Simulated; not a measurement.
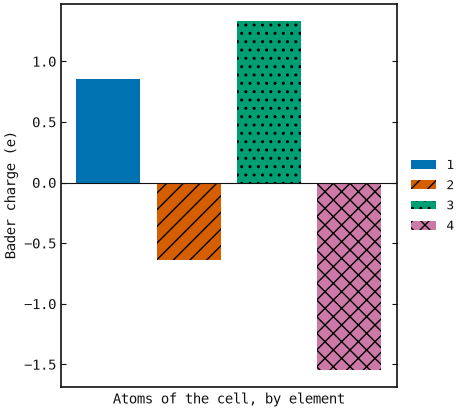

Bader charges of the atoms (positive: electrons lost).

Structure: LiMgSnPd (slab), 4 atoms in the cell.

Method: DFT with PBE, PAW plane waves, spin-polarised, 5×5×1 k mesh, 420 eV cutoff, Fermi-Dirac smearing of 0.1 eV.

> Which number is which element?

1 is Li; 2 is Sn; 3 is Mg; 4 is Pd. The Bader charges are Mg +1.33 e, Li +0.85 e, Sn −0.64 e and Pd −1.54 e.

The atoms aren't at rest in this cell (largest force 0.9 eV/Å), so the relaxed material can differ. The run started without moments.

Time and hardware: the run behind this (4 atoms in its input) took 84 s of wall time on one thread (processor not recorded). The program was a development build.
